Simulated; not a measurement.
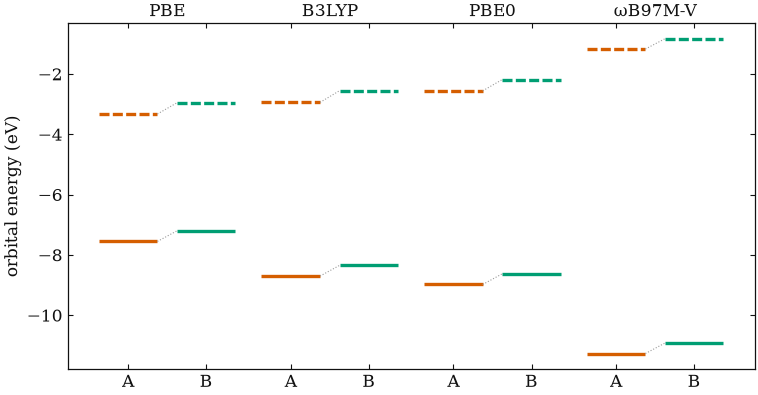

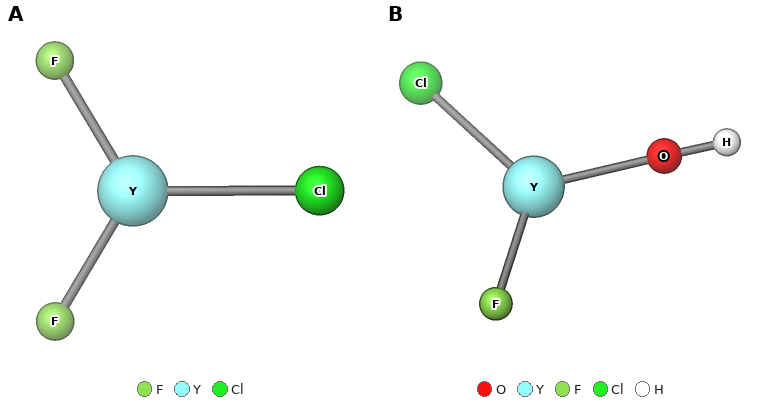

One change: A, YClF₂ (SMILES [F][Y]([F])[Cl]), becomes B, YHOClF (SMILES [OH][Y]([F])[Cl]). F on Y is replaced by OH. HOMO (solid) and LUMO (dashed) computed in def2-TZVPP at PBE0-D4/def2-TZVP geometries, both minima by their frequencies, gas phase.

What does the change do to HOMO and LUMO?

PBE: the HOMO rises by 0.35 eV, the LUMO rises by 0.37 eV, and the separation goes from 4.23 to 4.25 eV. B3LYP: the HOMO rises by 0.36 eV, the LUMO rises by 0.39 eV, and the separation goes from 5.76 to 5.79 eV. PBE0: the HOMO rises by 0.35 eV, the LUMO rises by 0.37 eV, and the separation goes from 6.42 to 6.44 eV. ωB97M-V: the HOMO rises by 0.35 eV, the LUMO rises by 0.34 eV, and the separation goes from 10.10 to 10.09 eV.

Do the functionals agree on the effect?

They agree on the direction for both levels; the HOMO shift lies between 0.35 and 0.36 eV and the LUMO shift between 0.34 and 0.39 eV, while the separations themselves differ by up to 5.9 eV between functionals.

Known limits of this run: core potentials past krypton.
